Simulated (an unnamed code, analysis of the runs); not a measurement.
# Scatterers in a Se chain started as a zigzag, part 3 of 5

Aim: how strongly do single defects scatter electrons in this chain?

unnamed code; DFT LDA, plane waves, PAW; relaxation of a chain's period (the session's first sound run).

So far. Step 3 (Bands of the perfect wire): At the computed energy nearest the Fermi level there are 2 channels a spin, and the thermal average gives 2.00 G₀. Step 4 (Relaxing the junction, 16 atoms, spin collinear, defect …): The largest force component on a free atom ends at 0.019 eV/Å, under the limit of 0.03. V ends nearest to Se at 2.27 Å and Se at 2.27 Å; its sphere holds +1.93 μB.

## Step 5: The open system, 16 atoms, spin collinear, defect one Se replaced by V

This step: DFT LDA, plane waves, PAW; transmission of a junction in a chain (unnamed code).

The cell is now read as a scatterer between two semi-infinite leads, named by two sites one period apart. The scattering states in its self-consistent potential are matched to the leads' states at each energy. One point across is taken, as for a wire in vacuum.

input.yaml reads:

```yaml
crystal:
  lattice:
    - [9.0, 0.0, 0.0]
    - [0.0, 7.5, 0.0]
    - [0.0, 0.0, 32.5784935786]
  atoms:
    - { symbol: Se, position: [0.435294992, 0.5, 0.0] }
    - { symbol: Se, position: [0.564705008, 0.5, 0.0625] }
    - { symbol: Se, position: [0.435294992, 0.5, 0.125] }
    - { symbol: Se, position: [0.564705008, 0.5, 0.1875] }
    - { symbol: Se, position: [0.435294992, 0.5, 0.25] }
    - { symbol: Se, position: [0.564705008, 0.5, 0.3125] }
    - { symbol: Se, position: [0.4617892736, 0.5, 0.3804193129] }
    - { symbol: Se, position: [0.60205509, 0.5, 0.4445986723], spin: -0.1 }
    - { symbol: V, position: [0.4453598468, 0.5, 0.499293482], spin: 1.93 }
    - { symbol: Se, position: [0.5733644002, 0.5, 0.5593241247], spin: -0.09 }
    - { symbol: Se, position: [0.435294992, 0.5, 0.625] }
    - { symbol: Se, position: [0.564705008, 0.5, 0.6875] }
    - { symbol: Se, position: [0.435294992, 0.5, 0.75] }
    - { symbol: Se, position: [0.564705008, 0.5, 0.8125] }
    - { symbol: Se, position: [0.435294992, 0.5, 0.875] }
    - { symbol: Se, position: [0.564705008, 0.5, 0.9375] }
magnetization:
  spin_polarized: true
kpoints:
  mp_grid: { grid: [1, 1, 4] }
scf:
  occupations: { method: fermi_dirac, width: 0.05 }
hamiltonian:
  xc: lda
output:
  transmission:
    e_range: [-2, 2]
    de: 0.035
    kmesh: [1, 1]
    reduced_basis: true
    leads: [[14, 0]]
  dos: { projected: true, e_range: [-4, 3] }
  write_potential: true
  write_density: true
  volumetric_format: npy
```

Started as:

```console
$ dft run input.yaml --threads 4 --pin off --max-ram 8192MiB --backend cpu --events-out ev --progress --plain --runs-dir out
```

Numbers of over 12 decimals in the logs are rounded to 6 here.

The program printed:

```text
[...]
Crystal: 16 atoms, lattice volume = 2199.048 Å³
Basis set: ecut = 420 eV, 43027 PW (Γ)
Bands: 154, of which v1, the nominal top of the filled ones, is band 127 counted from 1 (126 counted from 0)
Symmetry: 2 space group operations
[...]
k-points: 3 of 4 (time reversal used)
[...]
Starting moments: Σ|m| = 2.12 μB on 3 of 16 sites
[...]
SCF iter  14: F=-83598.688970 eV  HF=-83598.688970 eV  |F-HF|=5.82e-11  |Δ(HF+E_count)|=  5.82e-11  Δρ=1.30e-8 (↑1.30e-8 ↓1.01e-8)  dr2=4.48e-12  dr2_m=2.08e-12  M=2.914 μB ∫|m|=4.150 μB  ethr=1.00e-12  ⟨swp⟩=1.0  Hψ=1872  notcnv=0
SCF 1 converged in 14 iterations: F = -83598.688970 eV  dr2 = 4.48e-12
[...]
transmission: 84 of 504 steps passed
transmission: 126 of 504 steps passed
[...]
transmission: 504 of 504 steps passed
WARN: The output density's exchange-correlation potential varies sharply where the density is thin. Do not read a vacuum level from v_tot or v_xc, or from such a field of the output density. On a cell that repeats whose density bears no net charge and no dipole along the vacuum's axis use v_es (v_loc + v_h of the components); under efield.dipole_correction with no amplitude use v_es + v_field, which holds any externa [...]
SCF converged after 14 iterations
an eigenvalue changed by more than its tolerance at an iteration that met the thresholds in force, so the SCF went on 1 time: the last check found none over its tolerance
Magnetization: 2.9140 μB (127.9570 up, 125.0430 down)
Absolute magnetization: 4.1179 μB (∫|ρ↑−ρ↓|, with the PAW one-centre terms)
[...]
Per-site moments (μB) at R_I (Å): [(0.033479, 0.967612), (0.017883, 0.967612), (-0.014766, 0.967612), (-0.011767, 0.967612), (0.022961, 0.967612), (0.054989, 0.967612), (0.040813, 0.989485), (-0.100418, 0.937374), (1.931475, 0.936292), (-0.094365, 0.936292), (0.054794, 0.967612), (0.051000, 0.967612), (0.029156, 0.967612), (-0.00837314, 0.967612), (-0.017079, 0.967612), (0.012645, 0.967612)]
Free energy (F): -83598.688970 eV
[...]
Internal energy: -83598.629193 eV  (E = F + TS)
E sigma→0 (E₀):  -83598.659081 eV
Entropy (-TS):   -0.059777 eV (-3.736 meV/atom)
Fermi energy:    -2.838264 eV
[...]
--- Band table (eV; the first three rows and the last of 6) ---
  k-point 0 ↑: bands = [... 123 lower, -3.5455, -3.1610, -3.1436, -2.9810, -2.9420, -2.9212, -2.5412, -2.5130, ... 23 higher]
  k-point 1 ↑: bands = [... 123 lower, -3.5472, -3.2127, -3.1903, -3.1288, -2.8966, -2.6393, -2.6266, -2.4358, ... 23 higher]
  k-point 2 ↑: bands = [... 123 lower, -3.5502, -3.3127, -3.2154, -3.1335, -2.8438, -2.6877, -2.3824, -2.3302, ... 23 higher]
  k-point 2 ↓: bands = [... 123 lower, -3.2631, -3.0561, -2.6811, -2.6478, -2.4485, -2.2894, -1.8128, -1.6017, ... 23 higher]
--- Transmission ---
  basis      : 595 plane waves across, 42 finite elements along
  points     : 1, standing for a mesh of 1 x 1
[...]
crystal 0  : Se2, at the sites [14, 0], period 4.0723 Å, over 24.43 Å; its Hamiltonian steps by up to 50.9 meV: too much for a lead, lay more layers or, if its atoms are ordered, name the step of that order
[...]
filled         : 0.1 meV over the level at which it is neutral
    channels       : 2.000000e0 up, 2.000000e0 down
[...]
junction   : crystal 0 to crystal 0, -0.32 to 28.19 Å
    transmission   : 1.288856e0 up, 2.361288e-2 down
    error estimate : 1.665704e-4 up, 5.955009e-6 down from the reduction of the transverse basis, at the most 2.809694e-3 at -1.825000 eV
    conductance    : 7.5806e13 S/m² at 300 K (7.5849e13 on every other energy)
    error estimate : 0.1 % from the energy spacing and 0.0 % from band edges of the leads and from resonances (wavevectors taken as independent; lower de), 0.0 % from the reduction of the transverse basis, 7.6 % from the steps of its leads' Hamiltonians or their offsets (lay more layers), 0.0 % from the distance to neutral
    resistance     : 4.6972e-3 Ω µm² beyond half of each lead's own
```

It took 3.6 min on 4 threads of AMD EPYC 7B13 (Zen 3), shared host; peak memory 5.7 GiB; 12 min of CPU time.

Numbers from this step:

```yaml
energy_at_zero_smearing: -83598.6591 eV
total_moment: 2.914 μB
absolute_moment: 4.118 μB
transmission_at_the_energy_nearest_the_fermi_level_spin_up: 1.289
transmission_at_the_energy_nearest_the_fermi_level_spin_down: 0.02361
channels_at_the_energy_nearest_the_fermi_level_spin_up: 2
channels_at_the_energy_nearest_the_fermi_level_spin_down: 2
step_of_the_lead_s_hamiltonian: 50.9 meV
conductance_of_the_junction: 0.6604 G₀
```

Transmission against energy, zero at the Fermi level:

```tsv
energy (eV)	spin up	spin down
-2.000	1.00	0.894
-1.790	0.929	0.882
-1.615	0.804	0.727
-1.440	0.537	0.516
-1.405	0.470	0.439
-1.195	0.0926	0.0402
-0.985	0.0915	0.0104
-0.810	0.0405	0.00824
-0.600	0.127	0.00742
-0.390	0.888	0.00835
-0.320	1.03	0.00934
-0.215	1.09	0.0119
-0.005	1.29	0.0236
0.205	1.65	0.0522
0.310	1.95	0.0769
0.415	1.80	0.110
0.590	1.01	0.194
0.800	0.972	0.358
1.010	0.960	0.573
1.185	0.955	0.757
1.395	0.959	0.942
1.500	0.965	0.997
1.605	0.970	0.686
1.815	0.937	0.716
```

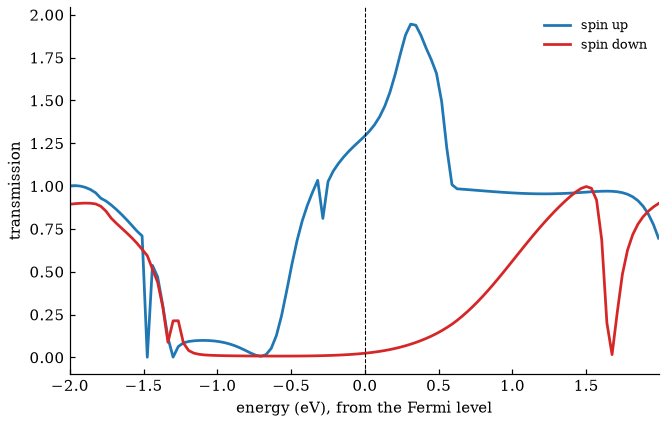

Transmission against energy.

Table of open channels of the lead by energy, zero at the Fermi level:

```tsv
energy (eV)	spin up	spin down
-2.000	2	2
-1.790	2	2
-1.615	3	3
-1.405	3	3
-1.195	2	2
-0.985	2	2
-0.810	2	2
-0.600	2	2
-0.390	2	2
-0.215	2	2
-0.005	2	2
0.205	2	2
0.415	2	2
0.590	2	2
0.800	1	1
1.010	1	1
1.185	1	1
1.395	1	1
1.605	1	1
1.815	1	1
```

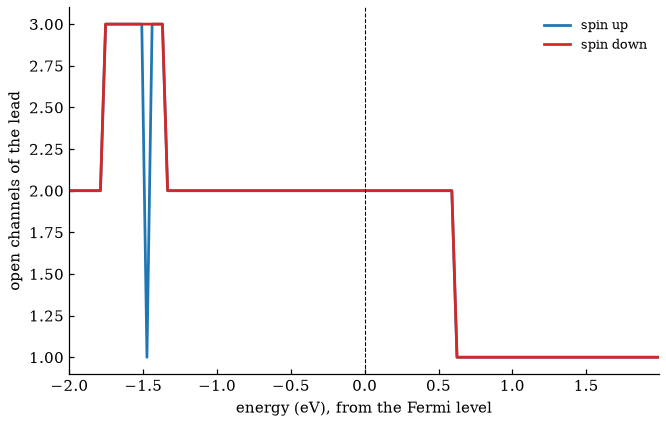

Open channels of the lead, plotted against energy.

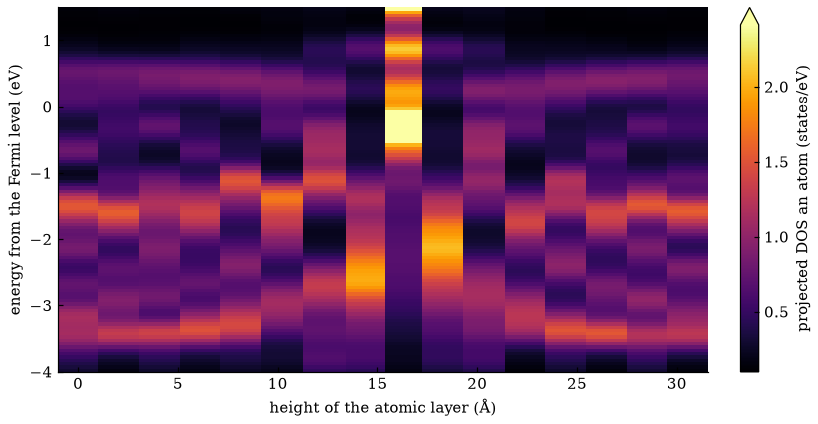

Projected DOS an atom over height of the atomic layer and energy from the Fermi level. Layers: Se Se Se Se Se Se Se Se V Se Se Se Se Se Se Se (hydrogen named only where alone); broadened by a Gaussian of 0.15 eV, since few k-points sample the long cell.

Site moment by atom:

```tsv
atom	site moment (μB)
Se1	0.03
Se2	0.02
Se3	-0.01
Se4	-0.01
Se5	0.02
Se6	0.05
Se7	0.04
Se8	-0.10
V9	1.93
Se10	-0.09
Se11	0.05
Se12	0.05
Se13	0.03
Se14	-0.01
Se15	-0.02
Se16	0.01
```

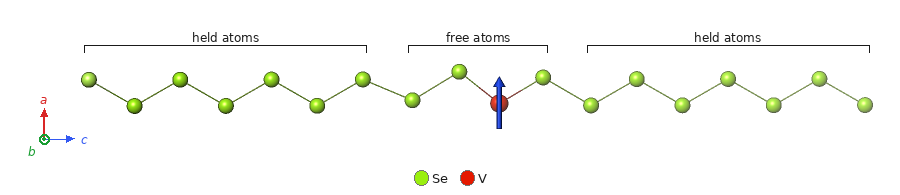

Site moment as arrows, the longest 1.93 μB. Up and down stand for the sign. Arrows give size and sign along the axis of quantisation, drawn up and down the page. Some periodic images of atoms are drawn too.

By hand: the program gives 7.5806 × 10^13 S/m² over the cell's cross-section of 67.50 Å² = 6.750 × 10^-19 m², so one cell conducts 5.117 × 10^-5 S. Divided by G0 = 2e²/h = 7.748 × 10^-5 S this is 0.660 G0, a resistance of 19.5 kΩ.

The conductance is 0.660 G₀, with 2 spin-up and 2 spin-down channels open in the lead. The lead's Hamiltonian steps by 50.9 meV, which the program calls too much for a lead. The largest term of the program's error estimate is 8 %.

## Step 6: Landauer integrals

This step: Landauer integrals over the computed T(E), interpolated linearly between its energies (analysis of the runs above).

Conductance and thermopower are moments of T(E) over the thermal window; sliding the window along E stands for a gate that leaves T(E) rigid.

This step gave:

```yaml
conductance_at_300_k_interpolated_from_t_e: 0.6606 G₀
thermopower_at_300_k: -5.864 μV/K
lorenz_number_over_l0: 1.008
spin_polarisation_of_the_transmission: 96.34 %
```

T(E) held rigid; rough near sharp steps of T(E). The conductance at 300 K by shift of the leads' level:

```tsv
shift of the leads' level (eV)	conductance at 300 K (G₀)
-1.50	0.554
-1.25	0.106
-1.00	0.0514
-0.75	0.0152
-0.50	0.261
-0.25	0.508
0.00	0.661
0.25	0.924
0.50	0.842
0.75	0.645
1.00	0.762
1.25	0.887
1.50	0.965
```

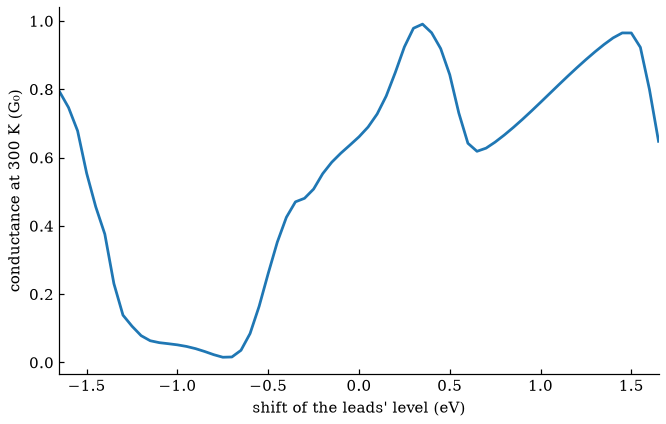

Conductance at 300 K, plotted against shift of the leads' level.

T(E) held rigid; rough near sharp steps of T(E). Thermopower at 300 K against shift of the leads' level:

```tsv
shift of the leads' level (eV)	thermopower at 300 K (μV/K)
-1.50	32.4
-1.25	43.3
-1.00	11.4
-0.75	32.3
-0.50	-52.8
-0.25	-11.5
0.00	-5.86
0.25	-10.4
0.50	16.4
0.75	-4.29
1.00	-4.90
1.25	-3.86
1.50	3.05
```

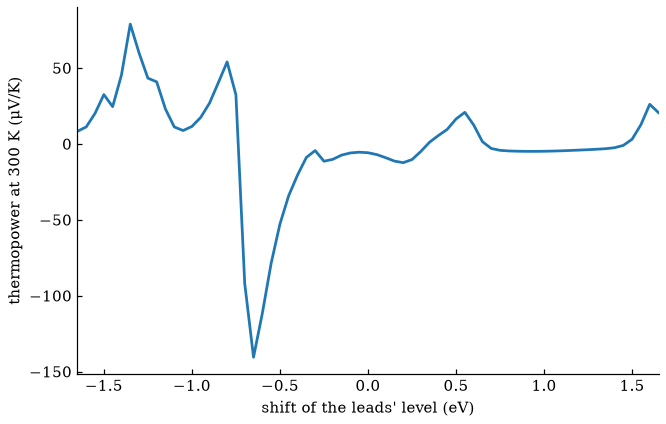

Thermopower at 300 K against shift of the leads' level.

The two levels move by half the bias each and T(E) is held rigid. Current from the zero-bias T(E) against bias:

```tsv
bias (V)	current from the zero-bias T(E) (μA)
0.000	0
0.100	5.12
0.200	10.3
0.300	15.5
0.400	20.9
0.500	26.4
0.600	32.0
0.700	37.6
0.800	43.2
0.900	48.4
1.000	53.0
1.100	56.9
1.200	60.0
1.300	62.6
1.400	65.1
1.500	67.6
1.600	70.2
1.700	73.0
1.800	75.8
1.900	78.8
2.000	81.9
```

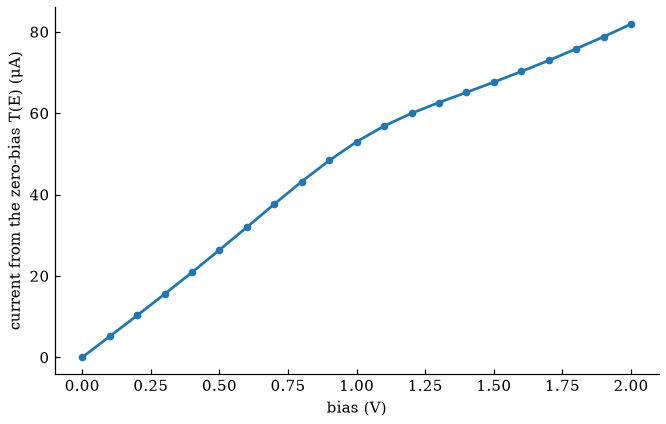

Current from the zero-bias T(E), plotted against bias.

By hand, Mott's formula: S = −(π²k²T/3e) d ln T/dE, and π²k²T/3e = 7.33 μV/K × eV at 300 K. The computed T is 1.25 at -0.075 eV and 1.39 at +0.065 eV (both spins added), so d ln T/dE ≈ 0.746 per eV and S ≈ -5.47 μV/K, against -5.86 from the integrals.

The thermopower is -5.86 μV/K. The Lorenz ratio is 1.01, where the Wiedemann-Franz law gives 1. Moving the level by up to 0.1 eV either way gives -9.1 to -5.5 μV/K.

(Part 3 of 5 ends here.)

[Logs are printed without paths, hosts, clocks, repeated set-up lines and the standing remarks that a program may print on its own settings, such as how far it seeks lower states.]

[Hosts, paths, dates, database ids (printed as entryN), source tags and the programs' standing remarks are cut or masked in the printed files.]
